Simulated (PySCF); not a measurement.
# Geometry relaxation, with input and output: SiHBrF₂

- system: SiHBrF₂, SMILES F[SiH](F)Br
- method: PBE0-D3(BJ)/def2-SVP geometry optimisation, gas phase (PySCF 2.14.0)

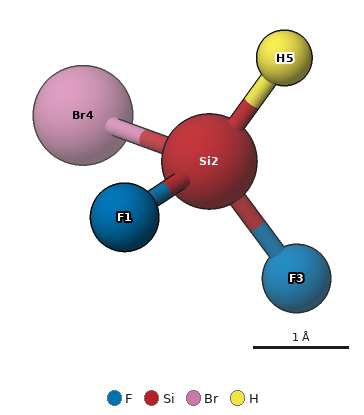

**Figure 1.** The input geometry (ball-and-stick view, seen at a tilt; atoms are numbered from 1 in the order of the input). Bond lengths as drawn: Br–Si 2.21 Å, F–Si 1.56 to 1.59 Å and H–Si 1.42 Å.

## Input
```
{"job": {"xc": "PBE0", "basis": "def2-SVP", "d3": "d3bj", "grid": 1, "shake": 0.01, "kind": "geom"}, "charge": 0, "multiplicity": 1}
F     -0.659970     1.228020    -0.691660
Si    -0.116320    -0.005210     0.086090
F     -0.690330    -1.239730    -0.738970
Br     2.080730     0.011950    -0.123260
H     -0.580540    -0.029000     1.429910
```

The first line tells a small driver script what to run in PySCF; the rest is the geometry in Å.

Hardware: 1 CPU thread, shared host.

Launched with:
```bash
OMP_NUM_THREADS=1 python <driver script> task.json out
```

## The program's output
```
step   0  E = -3062.92810773  max force = 0.037115
step   1  E = -3062.93146142  max force = 0.009028
step   2  E = -3062.93227630  max force = 0.002743
step   3  E = -3062.93229168  max force = 0.000895
step   4  E = -3062.93229354  max force = 0.000090
optimisation converged
```

## Trajectory as extended XYZ (Å, eV, eV/Å), 5 frames, from step=0 to step=4
```
5
Properties=species:S:1:pos:R:3:forces:R:3 step=0 energy=-83346.51909
F    -0.6600    1.2280   -0.6917   -0.7322   1.9085  -0.7890
Si   -0.1163   -0.0052    0.0861    1.4063  -1.1286  -0.4167
F    -0.6903   -1.2397   -0.7390   -0.1362  -0.7046  -0.0547
Br    2.0807    0.0120   -0.1233   -0.2646  -0.0503   0.1979
H    -0.5805   -0.0290    1.4299   -0.2733  -0.0250   1.0626
5
Properties=species:S:1:pos:R:3:forces:R:3 step=1 energy=-83346.61035
F    -0.7560    1.3151   -0.9949    0.2046  -0.4642   0.0236
Si   -0.2372   -0.0029   -0.2174   -0.0907   0.3228   0.3502
F    -0.7149   -1.3194   -0.9978    0.0126   0.1171  -0.1854
Br    1.9440    0.0105   -0.0325   -0.0192   0.0241  -0.1783
H    -0.8141   -0.0104    1.1354   -0.1073   0.0002  -0.0101
5
Properties=species:S:1:pos:R:3:forces:R:3 step=2 energy=-83346.63252
F    -0.7318    1.2885   -1.0047    0.0392  -0.1021   0.0592
Si   -0.2379   -0.0036   -0.1848    0.0108   0.1411   0.0015
F    -0.7053   -1.2956   -1.0107   -0.0351  -0.0389  -0.0224
Br    1.9457    0.0129   -0.0614    0.0011   0.0069  -0.0093
H    -0.8490   -0.0093    1.1546   -0.0159  -0.0070  -0.0290
5
Properties=species:S:1:pos:R:3:forces:R:3 step=3 energy=-83346.63294
F    -0.7281    1.2863   -1.0036    0.0158  -0.0228   0.0185
Si   -0.2360   -0.0031   -0.1830    0.0021   0.0460  -0.0144
F    -0.7083   -1.2944   -1.0094   -0.0078  -0.0200  -0.0038
Br    1.9478    0.0134   -0.0634   -0.0065   0.0008  -0.0004
H    -0.8538   -0.0094    1.1523   -0.0037  -0.0040   0.0001
5
Properties=species:S:1:pos:R:3:forces:R:3 step=4 energy=-83346.63299
F    -0.7256    1.2868   -1.0036    0.0029  -0.0005   0.0016
Si   -0.2358   -0.0026   -0.1832   -0.0034   0.0042  -0.0046
F    -0.7094   -1.2947   -1.0086    0.0000  -0.0024   0.0010
Br    1.9476    0.0129   -0.0632    0.0012  -0.0009   0.0010
H    -0.8552   -0.0095    1.1514   -0.0007  -0.0003   0.0010
```

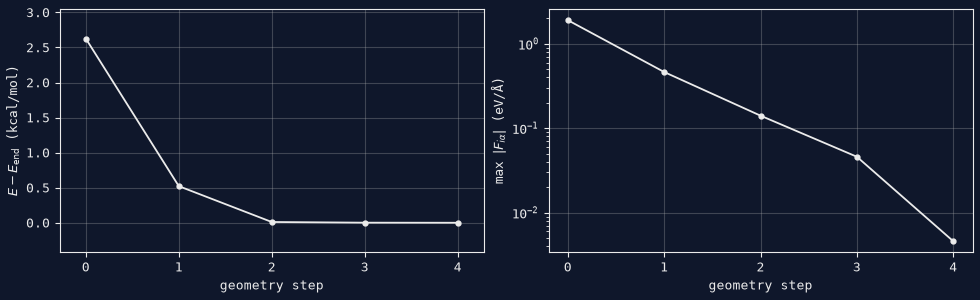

**Figure 2.** Progress of the relaxation, step by step (steps are counted from 0).

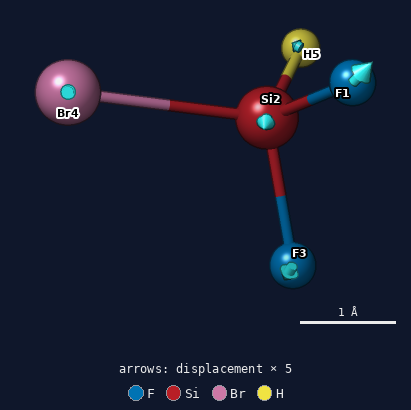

**Figure 3.** The starting structure with the displacements as teal arrows, magnified 5 times (ball-and-stick view, seen at a tilt). The two geometries are laid on each other by the best rigid fit. F1 moves most after the best rigid fit: 0.071 Å. By element the largest moves are F 0.071 Å, Si 0.042 Å, Br 0.028 Å, H 0.024 Å. Distances before and after: Si2–H5 1.422 → 1.471 Å, F1–Si2 1.556 → 1.605 Å, Si2–Br4 2.207 → 2.187 Å, Si2–F3 1.592 → 1.605 Å. Among the angles that change: F1–Si2–F3 103.3° → 107.1°, Br4–Si2–H5 114.5° → 111.8°. The energy falls by 2.63 kcal/mol in 4 geometry steps. Largest force component: 1.9 eV/Å at the start, 0.0046 eV/Å at the end. (Atoms are counted from 1 in the order of the input.)

## Summary

- outcome: converged
- total energy: −3062.932294 hartree
- dipole moment: 1.34 D
- point group: Cs
- wall time: 13 s
- peak memory: 0.35 GiB

Hardware used: one thread of Arm Neoverse V1. The machine was shared with other jobs.
